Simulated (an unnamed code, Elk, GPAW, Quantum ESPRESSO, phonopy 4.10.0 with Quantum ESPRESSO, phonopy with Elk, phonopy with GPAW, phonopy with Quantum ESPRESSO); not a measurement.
# KAl (Pm-3m): frozen phonons in the unit cell

Wanted: relaxed cell and Γ modes of KAl (Pm-3m), from more than one program.

Method: DFT LDA, plane waves, GBRV ultrasoft pseudopotentials (first level), in Quantum ESPRESSO 7.5.

The structure was built from a prototype and need not be the compound's stable phase.

**1. Set-up**

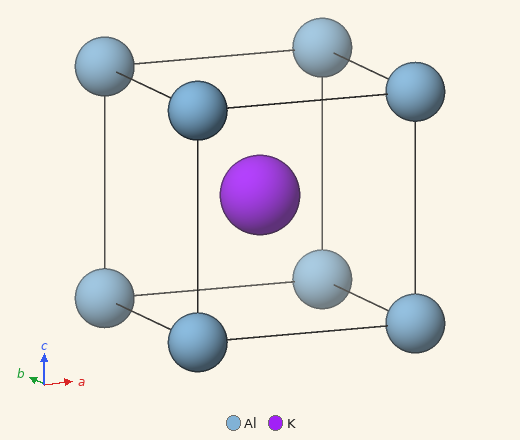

The cell as given, slightly off an axis (aluminium light blue, potassium purple). Some periodic images of atoms are drawn too.

**2. A probe with smearing**

A cheap run with smearing and empty bands tells whether the crystal has a gap, which sets the smearing width and the k meshes later on.

This step: DFT PBEsol, scalar-relativistic, plane waves, PAW; PAW set soft_1 (unnamed code).

input.yaml reads:

```yaml
crystal:
  lattice:
    - [4.38082218, 0.0, 0.0]
    - [0.0, 4.38082218, 0.0]
    - [0.0, 0.0, 4.38082218]
  atoms:
    - { symbol: Al, position: [0.0, 0.0, 0.0] }
    - { symbol: K, position: [0.5, 0.5, 0.5] }
kpoints:
  mp_grid: { grid: [4, 4, 4] }
hamiltonian:
  xc: pbesol
  pseudopotentials: { kind: paw, paw: { folder: soft_1 }, xc_functional: pbe }
scf:
  occupations: { method: gaussian, width: 0.1 }
output:
  forces: true
  stress: true
  eigenvalues: true
```

On the command line:

```
$ dft run input.yaml --threads 2 --pin off --max-ram 5120MiB --backend cpu --events-out ev --progress --plain --runs-dir out
```

Numbers of over 12 decimals in the logs are rounded to 6 here.

Log:

```text
Engine: dft, x86_64-unknown-linux-gnu
Pseudopotentials: kind: paw
Pseudopotential: Al, paw, valence charge 3, recommended cutoff 420 eV (normal), soft_1/Al.paw
Pseudopotential: K, paw, valence charge 9, recommended cutoff 420 eV (normal), soft_1/K.paw
Functional definition: PBEsol
  exchange = pbesol_x
  correlation = pbesol_c
Crystal: 2 atoms, lattice volume = 84.075 Å³
Basis set: ecut = 420 eV, 1647 PW (Γ), exchange–correlation on 60×60×60 points (8 copies of the dense FFT grid, shifted against one another)
Bands: 10, of which v1, the nominal top of the filled ones, is band 6 counted from 1 (5 counted from 0)
Symmetry: 48 space group operations
Space group: Pm-3m (ITA 221), of the structure as read, at distance tolerance 4.4e-5 Å
k-points: 10 of 64
Non-local potential: Al, projectors of the file, l = 0: 2, l = 1: 2, l = 2: 1
Non-local potential: K, projectors of the file, l = 0: 3, l = 1: 2, l = 2: 2
[...]
E_smearing   = -0.006671  (= −TS)
  E_closure    = 0.000000  (closes the sum)
  Σ components = -2039.187194   (vs F -2039.187194, Δ=0.00e0)
--- Forces (eV/Å), atoms counted from 1 ---
  atom   1  Al    -0.00000000    -0.00000000    -0.00000000
  atom   2  K      0.00000000     0.00000000     0.00000000
  max |Σ_I F_I| component: 1.34e-29 eV/Å
--- Stress (GPa, compression-positive) ---
       -2.103025      -0.000000       0.000000
       -0.000000      -2.103025      -0.000000
        0.000000       0.000000      -2.103025
  P = ⅓ Tr σ = -2.1030 GPa (-21.030 kbar)
--- Band table (eV; the first three rows and the last of 10) ---
  k-point 0: bands = ["-28.2561", "-11.7938", "-11.7938", "-11.7938", "-2.8464", "4.6158", "4.6158", "4.6158", "5.3081", "5.3081"]
  k-point 1: bands = ["-28.2542", "-11.8391", "-11.7896", "-11.7896", "-2.4544", "2.2737", "4.6492", "4.6492", "5.7456", "6.5381"]
  k-point 2: bands = ["-28.2523", "-11.8837", "-11.7854", "-11.7854", "-1.8714", "0.8725", "4.6771", "4.6771", "6.7012", "7.6007"]
  k-point 9: bands = ["-28.2451", "-11.8549", "-11.8549", "-11.8549", "-0.5020", "2.2599", "2.2599", "2.2599", "5.9992", "5.9992"]
[key lines of the parts left out:]
SCF converged after 6 iterations
Free energy (F): -2039.187194 eV
Fermi energy:    2.530688 eV
```

The job ended after 0.61 s (2 threads of AMD EPYC 7B13 (Zen 3), shared host; peak memory 0.33 GiB; 0.93 s of CPU time).

Worked out from the results:

```
pressure          : -2.103 GPa
volume per atom   : 42.04 Å³
gap on the k-mesh : 0 eV
```

No gap opens on this mesh, so smearing is kept; the start stands at -2.1 GPa.

**3. The level's own cell, Quantum ESPRESSO LDA**

A level has its own equilibrium cell, which is sought here; levels that aren't relaxed below take the first one's cell. Plane waves with GBRV ultrasoft potentials: the basis doesn't move with the atoms and converges with the cutoff.

This step: DFT LDA, plane waves, GBRV ultrasoft pseudopotentials (Quantum ESPRESSO 7.5).

relax.py reads:

```python
import os
import numpy as np
from ase.io import read, write
from ase.calculators.espresso import Espresso, EspressoProfile
from ase.constraints import FixSymmetry
from ase.optimize import BFGS
from ase.filters import FrechetCellFilter

def calculator(label):
    return Espresso(profile=EspressoProfile(command='mpirun -n 2 pw.x -nk 2', pseudo_dir=os.path.abspath('pseudo')), directory=label,
                    pseudopotentials={'Al': 'Al.upf', 'K': 'K.upf'}, kpts=(10, 10, 10),
                    input_data=dict(ecutwfc=54.0, ecutrho=324.0, occupations='smearing', smearing='fd', degauss=0.00735, conv_thr=1e-10,
                                    mixing_beta=0.7, electron_maxstep=200, tprnfor=True, tstress=True))

atoms = read('POSCAR')
atoms.set_constraint(FixSymmetry(atoms, symprec=1e-3))
atoms.calc = calculator('relax')
opt = BFGS(FrechetCellFilter(atoms), trajectory='relax.traj')
if not opt.run(fmax=0.002, steps=80):
    raise RuntimeError('relaxation not converged')
print('cell', atoms.cell.cellpar().round(4), 'volume per atom', round(atoms.get_volume() / len(atoms), 4))
```

POSCAR reads:

```
Al K 
 1.0000000000000000
     4.3808221800000000    0.0000000000000000    0.0000000000000000
     0.0000000000000000    4.3808221800000000    0.0000000000000000
     0.0000000000000000    0.0000000000000000    4.3808221800000000
 Al  K  
   1   1
Direct
  0.0000000000000000  0.0000000000000000  0.0000000000000000
  0.5000000000000000  0.5000000000000000  0.5000000000000000
```

On the command line:

```
$ python relax.py
```

Log:

```text
[clock times left out]
Step          Energy          fmax
BFGS:    0     -864.162314        0.723386
BFGS:    1     -864.184187        0.699148
BFGS:    2     -864.406354        0.045130
BFGS:    3     -864.406953        0.017145
BFGS:    4     -864.407017        0.000456
cell [ 3.9609  3.9609  3.9609 90.     90.     90.    ] volume per atom 31.07
```

Relaxation path:

```
step  energy less that of the first step (eV)  volume (Å³)
   1                                   0.0000        84.07
   2                                  -0.0219        82.78
   3                                  -0.2440        61.33
   4                                  -0.2446        62.45
   5                                  -0.2447        62.14
```

```
conventional cell, symmetrised  before  after   change
                         a (Å)   4.381  3.961   -9.6 %
                         b (Å)   4.381  3.961   -9.6 %
                         c (Å)   4.381  3.961   -9.6 %
              volume (Å³/atom)   42.04  31.07  -26.1 %
```

Final coordinates:

```
Al K
1.0
     3.96087    0.00000    0.00000
     0.00000    3.96087    0.00000
     0.00000    0.00000    3.96087
Al K
1 1
Direct
  0.00000 0.00000 0.00000
  0.50000 0.50000 0.50000
```

Numbers from this step:

- volume per atom: 31.07 Å³

The cutoff is raised for this step, since the stress converges more slowly than the forces and a low one would shrink the cell.

**4. Forces on displaced atoms, Quantum ESPRESSO LDA (own cell)**

At the zone centre all cells move alike, so single atoms of the unit cell are moved, by 0.01 Å along the few directions that symmetry leaves unlike.

forces.py reads:

```python
import os
import numpy as np
from ase.io import read, write
from ase.calculators.espresso import Espresso, EspressoProfile
from glob import glob

def calculator(label):
    return Espresso(profile=EspressoProfile(command='mpirun -n 2 pw.x -nk 2', pseudo_dir=os.path.abspath('pseudo')), directory=label,
                    pseudopotentials={'Al': 'Al.upf', 'K': 'K.upf'}, kpts=(10, 10, 10),
                    input_data=dict(ecutwfc=40.0, ecutrho=240.0, occupations='smearing', smearing='fd', degauss=0.00735, conv_thr=1e-10,
                                    mixing_beta=0.7, electron_maxstep=200, tprnfor=True, tstress=False))

forces = []
for name in sorted(glob('POSCAR-*')):
    atoms = read(name, format='vasp')
    atoms.calc = calculator(name.replace('POSCAR', 'disp'))
    forces.append(atoms.get_forces())
    print(name, 'energy', round(atoms.get_potential_energy(), 6), 'eV  largest force', round(float(abs(forces[-1]).max()), 5), 'eV/A', flush=True)
np.save('forces.npy', np.array(forces))
```

POSCAR reads:

```
Al K 
 1.0000000000000000
     3.9608696999999982    0.0000000000000000    0.0000000000000000
     0.0000000000000000    3.9608696999999982    0.0000000000000000
     0.0000000000000000    0.0000000000000000    3.9608696999999982
 Al  K  
   1   1
Direct
  0.0000000000000000  0.0000000000000000  0.0000000000000000
  0.5000000000000000  0.5000000000000000  0.5000000000000000
```

displace.py reads:

```python
import phonopy
from phonopy.interface.calculator import read_crystal_structure, write_supercells_with_displacements

cell, info = read_crystal_structure('POSCAR', interface_mode='vasp')
ph = phonopy.Phonopy(cell, supercell_matrix=[1, 1, 1], primitive_matrix='P')
ph.generate_displacements(distance=0.01)
write_supercells_with_displacements('vasp', ph.supercell, ph.supercells_with_displacements)
ph.save('phonopy_disp.yaml')
print(len(ph.supercells_with_displacements), 'displaced supercells of', len(ph.supercell), 'atoms')
```

On the command line:

```
$ python displace.py
$ python forces.py
```

Log:

```text
POSCAR-001 energy -864.375413 eV  largest force 0.01816 eV/A
POSCAR-002 energy -864.375416 eV  largest force 0.01805 eV/A
```

The largest force component is 0.018 eV/Å. The forces are taken at 40 Ry, well under the cutoff of the relaxation, so they carry a larger basis error.

**5. Force constants by phonopy, Quantum ESPRESSO LDA (own cell)**

Forces over shifts give the constants, symmetry fills in the rest, and the drift of the forces is removed so that the acoustic modes vanish at Γ.

phonons.py reads:

```python
import numpy as np
import phonopy

ph = phonopy.load('phonopy_disp.yaml', produce_fc=False, is_nac=False)
f = np.load('forces.npy')
ph.forces = f - f.mean(axis=1, keepdims=True)
ph.produce_force_constants()
ph.symmetrize_force_constants()
ph.run_qpoints([[0, 0, 0]])
print('THz', np.round(ph.qpoints.frequencies[0], 3))
ph.set_irreps([0, 0, 0], degeneracy_tolerance=0.05)
ph.show_irreps()
```

On the command line:

```
$ python phonons.py
```

Log:

```text
THz [-0.    -0.    -0.     5.265  5.265  5.265]

-------------------------------
  Irreducible representations
-------------------------------
q-point: [0. 0. 0.]
Point group: m-3m
Point group at q-point: m-3m

Original rotation matrices:

     1         2         3         4         5         6
 --------  --------  --------  --------  --------  --------
  1  0  0  -1  0  0   0 -1  0   0  1  0  -1  0  0   1  0  0
  0  1  0   0 -1  0   1  0  0  -1  0  0   0 -1  0   0  1  0
  0  0  1   0  0 -1   0  0  1   0  0 -1   0  0  1   0  0 -1

     7         8         9        10        11        12
 --------  --------  --------  --------  --------  --------
  0  1  0   0 -1  0   1  0  0  -1  0  0   0 -1  0   0  1  0
 -1  0  0   1  0  0   0 -1  0   0  1  0  -1  0  0   1  0  0
  0  0  1   0  0 -1   0  0 -1   0  0  1   0  0 -1   0  0  1

    13        14        15        16        17        18
 --------  --------  --------  --------  --------  --------
 -1  0  0   1  0  0   0  1  0   0 -1  0   0  0  1   0  0 -1
  0  1  0   0 -1  0   1  0  0  -1  0  0   1  0  0  -1  0  0
  0  0 -1   0  0  1   0  0 -1   0  0  1   0  1  0   0 -1  0

    19        20        21        22        23        24
 --------  --------  --------  --------  --------  --------
  0  0  1   0  0 -1   0  0  1   0  0 -1   0  0  1   0  0 -1
  0 -1  0   0  1  0  -1  0  0   1  0  0   0  1  0   0 -1  0
  1  0  0  -1  0  0   0 -1  0   0  1  0  -1  0  0   1  0  0

    25        26        27        28        29        30
 --------  --------  --------  --------  --------  --------
  0  0 -1   0  0  1   0  0 -1   0  0  1   0  0 -1   0  0  1
  1  0  0  -1  0  0   0 -1  0   0  1  0  -1  0  0   1  0  0
  0 -1  0   0  1  0  -1  0  0   1  0  0   0  1  0   0 -1  0

    31        32        33        34        35        36
 --------  --------  --------  --------  --------  --------
  0  0 -1   0  0  1   0  1  0   0 -1  0   1  0  0  -1  0  0
[...]
37        38        39        40        41        42
 --------  --------  --------  --------  --------  --------
[...]
43        44        45        46        47        48
 --------  --------  --------  --------  --------  --------
[...]
Transformation matrix:

 1.000  0.000  0.000
 0.000  1.000  0.000
 0.000  0.000  1.000

Rotation matrices after transformation matrix:

     E         i        C4        S4       C4^2       sgh
 --------  --------  --------  --------  --------  --------
[...]
C4        S4       C4^2       sgh       C2        sgd
 --------  --------  --------  --------  --------  --------
[...]
C4^2       sgh       C2        sgd       C3        S6
 --------  --------  --------  --------  --------  --------
[...]
C2        sgd       C3        S6        C4        S4
 --------  --------  --------  --------  --------  --------
[...]
C3        S6        C2        sgd       C3        S6
 --------  --------  --------  --------  --------  --------
[...]
C4        S4        C3        S6        C4        S4
 --------  --------  --------  --------  --------  --------
[...]
0  1  0   0 -1  0   0  0  1   0  0 -1   0  0  1   0  0 -1
  1  0  0  -1  0  0   1  0  0  -1  0  0   0 -1  0   0  1  0

    C3        S6        C2        sgd       C3        S6
 --------  --------  --------  --------  --------  --------
  0 -1  0   0  1  0  -1  0  0   1  0  0   0 -1  0   0  1  0
  0  0  1   0  0 -1   0  0  1   0  0 -1   0  0 -1   0  0  1
 -1  0  0   1  0  0   0  1  0   0 -1  0   1  0  0  -1  0  0

    C2        sgd       C3        S6        C4        S4
 --------  --------  --------  --------  --------  --------
 -1  0  0   1  0  0   0  1  0   0 -1  0   1  0  0  -1  0  0
  0  0 -1   0  0  1   0  0 -1   0  0  1   0  0 -1   0  0  1
  0 -1  0   0  1  0  -1  0  0   1  0  0   0  1  0   0 -1  0

Character table:

  1 (   0.000): T1u
    ( 3,   0.0) ( 3, 180.0) ( 1,   0.0) ( 1, 180.0) ( 1, 180.0) ( 1,   0.0)
    ( 1,   0.0) ( 1, 180.0) ( 1, 180.0) ( 1,   0.0) ( 1, 180.0) ( 1,   0.0)
    ( 1, 180.0) ( 1,   0.0) ( 1, 180.0) ( 1,   0.0) ( 0,   0.0) ( 0,   0.0)
    ( 1, 180.0) ( 1,   0.0) ( 0,   0.0) ( 0,   0.0) ( 1,   0.0) ( 1, 180.0)
    ( 0,   0.0) ( 0,   0.0) ( 1, 180.0) ( 1,   0.0) ( 0,   0.0) ( 0,   0.0)
    ( 1,   0.0) ( 1, 180.0) ( 0,   0.0) ( 0,   0.0) ( 1,   0.0) ( 1, 180.0)
    ( 0,   0.0) ( 0,   0.0) ( 1, 180.0) ( 1,   0.0) ( 0,   0.0) ( 0,   0.0)
    ( 1, 180.0) ( 1,   0.0) ( 0,   0.0) ( 0,   0.0) ( 1,   0.0) ( 1, 180.0)

  4 (   5.265): T1u
    ( 3,   0.0) ( 3, 180.0) ( 1,   0.0) ( 1, 180.0) ( 1, 180.0) ( 1,   0.0)
    ( 1,   0.0) ( 1, 180.0) ( 1, 180.0) ( 1,   0.0) ( 1, 180.0) ( 1,   0.0)
    ( 1, 180.0) ( 1,   0.0) ( 1, 180.0) ( 1,   0.0) ( 0,   0.0) ( 0,   0.0)
    ( 1, 180.0) ( 1,   0.0) ( 0,   0.0) ( 0,   0.0) ( 1,   0.0) ( 1, 180.0)
    ( 0,   0.0) ( 0,   0.0) ( 1, 180.0) ( 1,   0.0) ( 0,   0.0) ( 0,   0.0)
    ( 1,   0.0) ( 1, 180.0) ( 0,   0.0) ( 0,   0.0) ( 1,   0.0) ( 1, 180.0)
    ( 0,   0.0) ( 0,   0.0) ( 1, 180.0) ( 1,   0.0) ( 0,   0.0) ( 0,   0.0)
    ( 1, 180.0) ( 1,   0.0) ( 0,   0.0) ( 0,   0.0) ( 1,   0.0) ( 1, 180.0)
```

Worked out from the results:

- highest optical zone-centre mode (no LO-TO term): 175.6 cm⁻¹
- lowest optical zone-centre mode: 175.6 cm⁻¹

No LO-TO term; unit eigenvectors of the mass-weighted matrix. The modes at Γ (shares of kinetic energy by element, %):

```
mode  frequency (cm⁻¹)  symmetry  Al %  K %
   1               0.0       T1u    41   59
   2               0.0       T1u    41   59
   3               0.0       T1u    41   59
   4             175.6       T1u    59   41
   5             175.6       T1u    59   41
   6             175.6       T1u    59   41
```

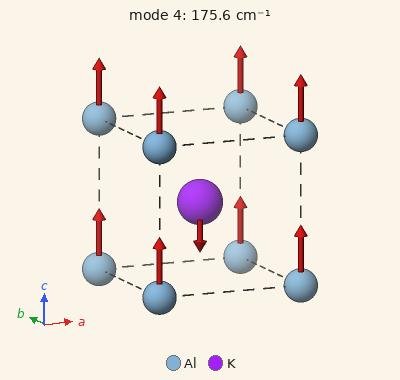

Displacement patterns of mode 4 at Γ; arrows are exaggerated. Some periodic images of atoms are drawn too.

The lowest optical mode at Γ lies at 176 cm⁻¹.

**6. Forces on displaced atoms, GPAW LDA**

Plane waves don't move with the atoms and converge with the cutoff; the PAW setups add fixed atomic parts.

This step: DFT LDA, scalar-relativistic, plane waves, GPAW PAW setups (GPAW 26.7.0).

forces.py reads:

```python
import os
import numpy as np
from ase.io import read, write
from gpaw import GPAW, PW, FermiDirac
from glob import glob
from ase.parallel import parprint, world

def calculator(label):
    return GPAW(mode=PW(500), xc='LDA', kpts={'size': (10, 10, 10), 'gamma': True}, occupations=FermiDirac(0.1),
                convergence={'forces': 1e-4, 'density': 1e-7}, maxiter=200, txt=label + '.txt')

forces = []
for name in sorted(glob('POSCAR-*')):
    atoms = read(name, format='vasp')
    atoms.calc = calculator(name.replace('POSCAR', 'disp'))
    forces.append(atoms.get_forces())
    parprint(name, 'energy', round(atoms.get_potential_energy(), 6), 'eV  largest force', round(float(abs(forces[-1]).max()), 5), 'eV/A', flush=True)
if world.rank == 0:
    np.save('forces.npy', np.array(forces))
```

POSCAR is that of step 4.

displace.py is that of step 4.

On the command line:

```
$ python displace.py
$ mpirun -n 2 gpaw python forces.py
```

Log:

```text
POSCAR-001 energy -4.49606 eV  largest force 0.01809 eV/A
POSCAR-002 energy -4.49606 eV  largest force 0.0181 eV/A
```

Numbers from this step:

* net force left over, by displaced cell: 0, 1.00e-5 eV/Å

The largest force component is 0.018 eV/Å.

(Continued in part 2 of 2.)

[Host names and launcher messages were left out of these logs when they were recorded.]

[Logs are printed without paths, hosts, clocks, repeated set-up lines and the standing remarks that a program may print on its own settings, such as how far it seeks lower states.]

[Hosts, paths, dates, database ids (printed as entryN), source tags and the programs' standing remarks are cut or masked in the printed files.]
